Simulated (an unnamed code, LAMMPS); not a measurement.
# Molecular dynamics of glassy 29TiO2-71Al2O3 (mol %) (137 atoms), part 3 of 3

Aim: follow glassy 29TiO2-71Al2O3 (mol %) (137 atoms) for a short time with forces from DFT, then look at structure and electrons in the last frame.

unnamed code; Kohn-Sham DFT, PBE, PAW (set soft_2), plane waves.

The cell: 9 Ti, 44 Al and 84 O. The quench rate of 300 K/ps is orders of magnitude faster than experiment. The network of bonds at the start is that of the classical potential that made the cell. Sampling is at Γ alone, for a cell whose shortest periodic width is 11 Å.

So far, density (g/cm³): step 4 (local order late in the run) 3.26.

## Step 5: Single point at the last frame

The last frame is solved once more, with the analyses that the dynamics left out.

The input, input.yaml:

```yaml
crystal:
  lattice:
    - [11.46801, 0.0, 0.0]
    - [0.0, 11.46801, 0.0]
    - [0.0, 0.0, 11.46801]
  atoms:
    - { symbol: Ti, position: [0.44824, 0.8184, 0.38174] }
    - { symbol: Ti, position: [0.34782, 0.53137, 0.82036] }
    - { symbol: Ti, position: [0.14734, 0.78142, 0.43234] }
    - { symbol: Ti, position: [0.78797, 0.45549, 0.55139] }
    - { symbol: Ti, position: [0.2608, 0.36489, 0.06277] }
    - { symbol: Ti, position: [0.82945, 0.75155, 0.54277] }
    - { symbol: Ti, position: [0.33595, 0.07983, 0.16711] }
    - { symbol: Ti, position: [0.45454, 0.51858, 0.33496] }
    - { symbol: Ti, position: [0.98314, 0.93526, 0.215] }
    - { symbol: Al, position: [0.39628, 0.61047, 0.05819] }
    - { symbol: Al, position: [0.00678, 0.16064, 0.60791] }
    - { symbol: Al, position: [0.81771, 0.56053, 0.19903] }
    - { symbol: Al, position: [0.94276, 0.52688, 0.78118] }
    - { symbol: Al, position: [0.73578, 0.07141, 0.17717] }
    - { symbol: Al, position: [0.7394, 0.74337, 0.78998] }
    - { symbol: Al, position: [0.14782, 0.74596, 0.91512] }
    - { symbol: Al, position: [0.5923, 0.46822, 0.10946] }
    - { symbol: Al, position: [0.75306, 0.50349, 0.93311] }
    - { symbol: Al, position: [0.18294, 0.56843, 0.22666] }
    - { symbol: Al, position: [0.74723, 0.95342, 0.94896] }
    - { symbol: Al, position: [0.65197, 0.72273, 0.05013] }
    - { symbol: Al, position: [0.61173, 0.12964, 0.61496] }
    - { symbol: Al, position: [0.50987, 0.94, 0.07213] }
    - { symbol: Al, position: [0.67067, 0.99393, 0.42325] }
    - { symbol: Al, position: [0.40452, 0.79812, 0.91056] }
    - { symbol: Al, position: [0.36545, 0.75549, 0.62711] }
    - { symbol: Al, position: [0.24091, 0.93863, 0.77927] }
    - { symbol: Al, position: [0.52129, 0.31492, 0.47458] }
    - { symbol: Al, position: [0.01144, 0.53012, 0.04533] }
    - { symbol: Al, position: [0.12668, 0.06028, 0.36888] }
    - { symbol: Al, position: [0.42517, 0.15679, 0.75167] }
    - { symbol: Al, position: [0.2434, 0.33853, 0.38727] }
    [... 99 atom lines left out ...]
    - { symbol: O, position: [0.42448, 0.64737, 0.90274] }
    - { symbol: O, position: [0.02221, 0.61052, 0.68872] }
    - { symbol: O, position: [0.15841, 0.36716, 0.51532] }
    - { symbol: O, position: [0.5978, 0.77293, 0.74281] }
    - { symbol: O, position: [0.30997, 0.06102, 0.85253] }
    - { symbol: O, position: [0.35651, 0.28619, 0.16169] }
kpoints:
  mp_grid: { grid: [1, 1, 1] }
hamiltonian:
  xc: pbe
scf:
  occupations: { method: fermi_dirac, width: 0.05 }
output:
  forces: true
  stress: true
  populations: true
  dos:
    method: { smearing: { sigma: 0.15 } }
    de: 0.1
    projected: { site_lists: { Al: [Al], O: [O], Ti: [Ti] } }
  eigenvalues: true
  write_density: true
  write_potential: true
  volumetric_format: npy
```

The run is started by

```console
$ dft run input.yaml --threads 4 --pin off --max-ram 8192MiB --backend cpu --events-out ev --progress --plain --runs-dir out
```

Numbers of over 12 decimals in the logs are rounded to 6 here.

Output:

```text
[...]
Crystal: 137 atoms, lattice volume = 1508.218 Å³
Basis set: ecut = 420 eV, 29423 PW (Γ), exchange–correlation on 160×160×160 points (8 copies of the dense FFT grid, shifted against one another)
Bands: 509, of which v1, the nominal top of the filled ones, is band 372 counted from 1 (371 counted from 0)
Symmetry: 1 space group operations
[...]
k-points: 1
[...]
SCF iter   1: F=—  HF=-93982.299270 eV  |F-HF|=—  |Δ(HF+E_count)|=         —  Δρ=3.70e-3  dr2=2.03e-1  ethr=1.77e-3  ⟨swp⟩=6.0  Hψ=2205  notcnv=0  defer=31
[...]
SCF iter  11: F=-93982.276502 eV  HF=-93982.276502 eV  |F-HF|=2.33e-8  |Δ(HF+E_count)|=   1.32e-7  Δρ=1.75e-6  dr2=4.84e-8  ethr=1.34e-11  ⟨swp⟩=16.0  Hψ=4258  notcnv=0
SCF 1 converged in 11 iterations: F = -93982.276502 eV  dr2 = 4.84e-8
[...]
SCF converged after 11 iterations
Free energy (F): -93982.276502 eV
[...]
Internal energy: -93982.276502 eV  (E = F + TS)
E sigma→0 (E₀):  -93982.276502 eV
Fermi energy:    7.070295 eV
[...]
--- Forces (eV/Å), atoms counted from 1 ---
  atom   1  Ti    -0.83717943    -1.30033189     1.09101166
  atom   2  Ti     0.33440740     0.42594473     0.15459741
  atom   3  Ti     0.45462181     0.39825607     0.33846760
  atom   4  Ti     2.43617447    -0.18054411     0.35121973
  atom   5  Ti     0.24154057    -1.58810136     0.84880276
  atom   6  Ti     2.12659821    -0.07201195     0.52202666
  atom   7  Ti     0.22343486     1.06274666     0.38548459
  atom   8  Ti    -1.19448303    -1.03684679     0.63221738
  atom   9  Ti    -0.04176683     2.35638344    -0.24852677
  atom  10  Al     0.52106363     1.84455572     0.26124817
  atom  11  Al     0.64999190     1.00785167     0.02471194
  atom  12  Al     0.67679279     0.17943670    -0.06780448
  atom  13  Al    -0.14586767     0.59225092    -0.99901033
  atom  14  Al     0.67242190    -0.76762676    -0.43739647
[...]
atom 136  O      0.10363389     0.63303151    -0.31875128
  atom 137  O     -0.30505082     0.00127149    -0.70454504
  max |Σ_I F_I| component: 2.11e-4 eV/Å
--- Stress (GPa, compression-positive) ---
        6.138300       0.910912       0.907743
        0.910922       5.594208       0.043013
        0.907740       0.043017       6.259358
  P = ⅓ Tr σ = 5.9973 GPa (59.973 kbar)
--- Band table (eV) ---
[...]
--- Löwdin populations: 137 sites ---
  site symbol       q [e]
     0     Ti     10.6379
     1     Ti     10.5334
     2     Ti     10.5363
[...]
136      O      6.6542
  spilling = 0.007194 (of n_electrons = 744.000000)
```

Wall time 35 s (4 threads of Arm Neoverse V2, shared host); peak memory 2.3 GiB.

The run gave:

```yaml
free_energy: -93982.2765 eV
free_energy_per_atom: -686.0020 eV/atom
scf_cycles: 11
pressure: 5.997 GPa
r_m_s_force_component: 0.798 eV/Å
longest_force: 2.971 eV/Å
fermi_energy: 7.07 eV
spacing_of_highest_filled_and_lowest_empty_level: 2.238 eV
spilling_of_the_projection: 0.007194
```

Neighbours are counted within 2.43 Å (O-Al), 2.64 Å (O-Ti), the cutoffs taken from the dynamics.

Length of the force by element and coordination:

```
element  coordination  atoms  mean length of the force (eV/Å)  spread  least  most
     Al           all     44                             1.36   0.619  0.282  2.71
     Al             4     21                             1.36   0.641  0.282  2.71
     Al             5     18                             1.34   0.611  0.453  2.58
     Al             6      5                             1.48   0.539   1.00  2.52
      O           all     84                             1.12   0.586  0.198  2.97
      O             2     13                            0.817   0.338  0.302  1.31
      O             3     61                             1.22   0.635  0.198  2.97
      O             4     10                            0.941   0.260  0.459  1.45
     Ti           all      9                             1.65   0.659  0.563  2.47
     Ti             4      2                             1.85  0.0379   1.82  1.89
     Ti             5      5                             1.89   0.652  0.693  2.47
     Ti             6      2                            0.858   0.295  0.563  1.15
```

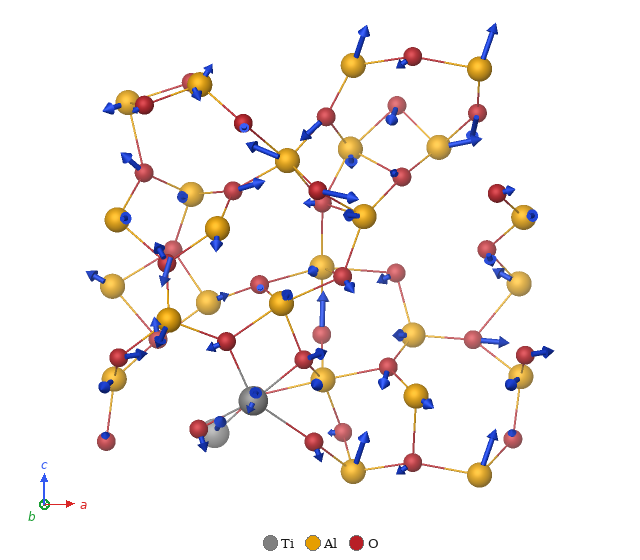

Forces as arrows; the longest in the cell is 2.97 eV/Å. Drawn is a slice 4 Å thick, seen along the normal of the ac plane.

Löwdin charges by element and coordination (they lack the spilled electrons, 0.039 e an atom on average):

| element | coordination | atoms | mean charge (e) | spread | least | most |
| --- | --- | --- | --- | --- | --- | --- |
| Al | all | 44 | 1.32 | 0.0353 | 1.24 | 1.38 |
| Al | 4 | 21 | 1.33 | 0.0256 | 1.29 | 1.37 |
| Al | 5 | 18 | 1.31 | 0.0349 | 1.26 | 1.38 |
| Al | 6 | 5 | 1.27 | 0.0231 | 1.24 | 1.31 |
| O | all | 84 | -0.781 | 0.0776 | -0.875 | -0.521 |
| O | 2 | 13 | -0.735 | 0.128 | -0.875 | -0.521 |
| O | 3 | 61 | -0.785 | 0.0634 | -0.862 | -0.633 |
| O | 4 | 10 | -0.818 | 0.0224 | -0.862 | -0.791 |
| Ti | all | 9 | 1.44 | 0.0418 | 1.36 | 1.51 |
| Ti | 4 | 2 | 1.39 | 0.0277 | 1.36 | 1.42 |
| Ti | 5 | 5 | 1.46 | 0.0333 | 1.41 | 1.51 |
| Ti | 6 | 2 | 1.44 | 0.0258 | 1.42 | 1.47 |

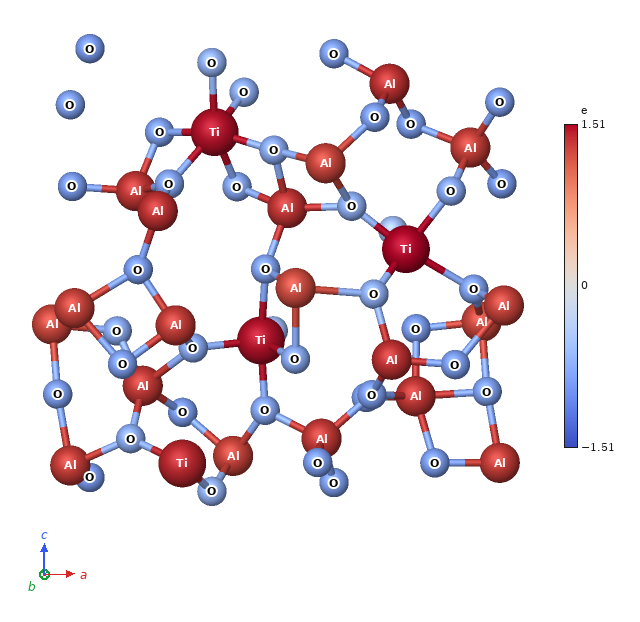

Atoms coloured by Löwdin charge. Drawn is a slice 4 Å thick, seen along the normal of the ac plane. Bonds to atoms that aren't drawn are left out.

States in the cell by windows of 1 eV, zero at the Fermi level; the larger projections on atomic orbitals stand beside the total:

| from (eV) | to (eV) | total | O p | Ti d | Al p |
| --- | --- | --- | --- | --- | --- |
| -10 | -9 | 0.0 | 0.0 | 0.0 | 0.0 |
| -9 | -8 | 7.3 | 5.4 | 0.1 | 0.4 |
| -8 | -7 | 42.0 | 31.1 | 1.1 | 3.0 |
| -7 | -6 | 58.4 | 44.3 | 2.6 | 6.2 |
| -6 | -5 | 81.9 | 64.7 | 5.0 | 7.6 |
| -5 | -4 | 93.2 | 79.0 | 4.5 | 5.8 |
| -4 | -3 | 95.8 | 86.2 | 3.0 | 3.5 |
| -3 | -2 | 86.0 | 80.4 | 1.7 | 1.8 |
| -2 | -1 | 39.2 | 37.1 | 0.5 | 0.7 |
| -1 | 0 | 0.2 | 0.2 | 0.0 | 0.0 |
| 0 | 1 | 0.5 | 0.1 | 0.5 | 0.0 |
| 1 | 2 | 28.5 | 3.9 | 23.0 | 0.5 |
| 2 | 3 | 27.5 | 4.5 | 18.9 | 0.7 |
| 3 | 4 | 19.7 | 3.7 | 12.5 | 0.9 |
| 4 | 5 | 27.3 | 5.4 | 9.4 | 4.6 |

Between -26 and -10 eV lie 168 more states.

The stored curve holds about 672 of the 744 electrons; the rest, give or take the few that broadening carries across the Fermi level, lie in deeper levels below its range.

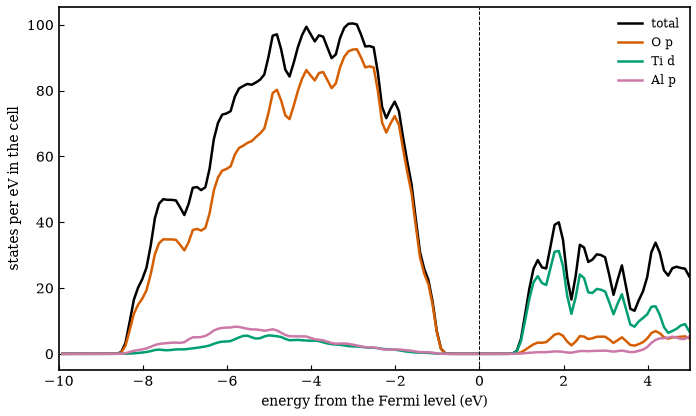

Total and projected density of states, with the broadening of the input.

The levels nearest the highest filled one (over half full), pooled over k-points and spins:

| level less the highest filled one (eV) | occupation |
| --- | --- |
| -0.383 | 2 |
| -0.310 | 2 |
| -0.245 | 2 |
| -0.158 | 2 |
| -0.0732 | 2 |
| 0 | 2 |
| 2.24 | 0 |
| 2.33 | 0 |
| 2.43 | 0 |
| 2.48 | 0 |
| 2.54 | 0 |
| 2.61 | 0 |

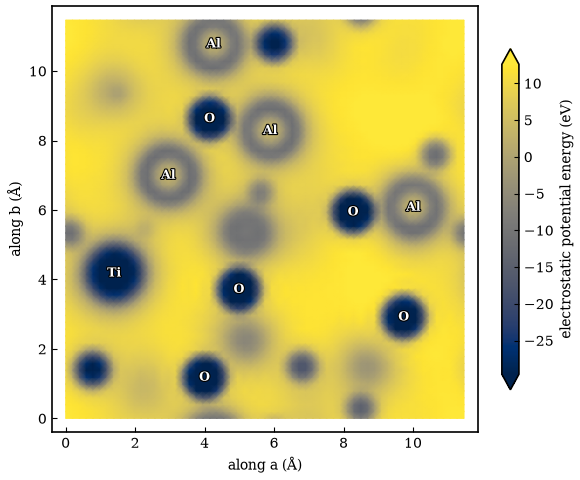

Electrostatic potential energy in the ab plane at fractional z = 0.058, with atoms of Ti and Al and O within 0.2 Å of it. With pseudopotentials it is smooth inside the atoms' cores, unlike the true potential. The map starts off the cell's origin, so that atoms lie inside it.

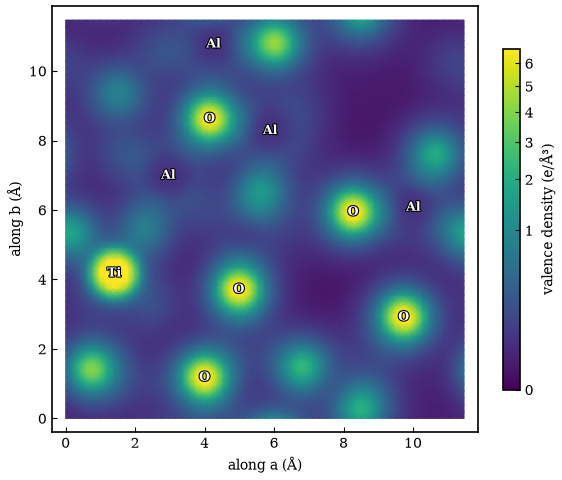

Valence density in the ab plane at fractional z = 0.058, with atoms of Ti and Al and O within 0.2 Å of it. It is the smooth field of the valence electrons, not physical close to the nuclei. The map starts off the cell's origin, so that atoms lie inside it. The colour scale is stretched toward low values.

Mean Löwdin charges: Al +1.32, O -0.78, Ti +1.44 e (they miss 0.72 % of the electrons, so they add up to more than the cell's charge). The largest share in the top eV of filled states is O p (96 % of the projected weight), and in the lowest eV of empty states Ti d (81 % of the projected weight).

A closer look about O54, which has 4 bonded neighbours where the commonest count for O is 3: 8 atoms, nearest first, numbered in the order of the input, with positions taken from that point.

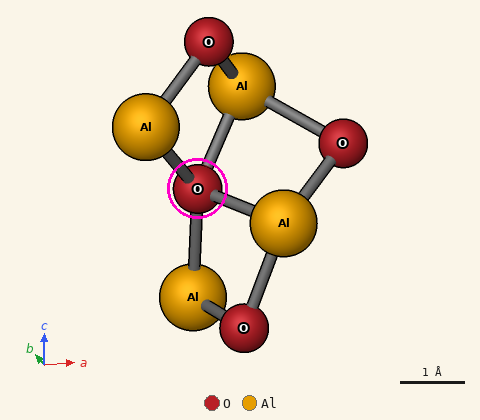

The atoms of the table, within 2.6 Å (arrows a, b, c point along x, y, z); some may hide others; the central atom is ringed.

```csv
atom,x,y,z,distance (Å),bonds,Löwdin charge (e),Fx,Fy,Fz (eV/Å)
O54,0.00,0.00,0.00,0.00,4,-0.81,-0.77,-0.08,0.01
Al41,0.84,0.69,1.46,1.82,6,1.27,0.12,0.79,-0.91
Al28,0.03,0.52,-1.86,1.93,6,1.24,-0.61,-0.78,-0.17
Al22,1.06,-1.60,-0.25,1.94,5,1.33,-0.87,1.45,-0.03
Al31,-1.08,-1.29,1.32,2.14,5,1.36,-2.05,1.24,0.80
O92,2.20,-0.65,0.78,2.42,3,-0.83,-0.40,0.43,0.17
O124,0.48,-1.39,-1.95,2.44,4,-0.80,0.47,-0.72,-0.70
O125,0.07,-0.58,2.49,2.55,3,-0.85,-1.31,0.33,-1.25
```

The column of bonds counts only the pairs O-Al within 2.43 Å, O-Ti within 2.64 Å; other neighbours, such as metal atoms beside each other in a compound, aren't counted, and periodic images can show an atom twice.

## Step 6: Outcome

| Quantity | Value |
| --- | --- |
| mean temperature, second half | 358 K |
| temperature swing, second half | 16.37 K |
| free energy per atom | -686.0020 eV/atom |
| pressure | 5.997 GPa |
| r.m.s. force component | 0.798 eV/Å |
| gap (highest filled to lowest empty level) | 2.238 eV |
| wall time of the 2 DFT runs | 30 min |

In words: Over the second half of 122 fs the temperature averages 358 K with swings of 16 K r.m.s. The mean temperature of 358 K lies well off the 300 K of the input, so the thermostat hasn't yet brought the run to equilibrium. The count of bonds goes from 239 in the first frame to 249 in the last, by one set of cutoffs: 1 pairs passed out of them and 11 came within. The run spans 0.12 ps, too short for its means to be equilibrium values. With the cutoffs above, 48 % of Al atoms have 4, 73 % of O atoms have 3 and 56 % of Ti atoms have 5 bonded neighbours. Counting bonds to Al alone, not to Ti, 36 % of the oxygens join two of these atoms and 12 % one; 40 % join three; 10 % join four; 2 % join none.

Between filled and empty levels lie 2.24 eV (at Γ alone); a semilocal functional tends to put such gaps too low. In a disordered cell it changes from sample to sample, and tail or defect levels can set it.

What to keep in mind: The starting topology of bonds comes from the classical model; in DFT 1 of its 239 bonded pairs passed out of the cutoffs and 11 came within them. The pressure of 6.0 GPa is that of one thermal frame at a volume set beforehand, without the kinetic term.

[Logs are printed without paths, hosts, clocks, repeated set-up lines and the standing remarks that a program may print on its own settings, such as how far it seeks lower states.]

[Hosts, paths, dates, database ids (printed as entryN), source tags and the programs' standing remarks are cut or masked in the printed files.]
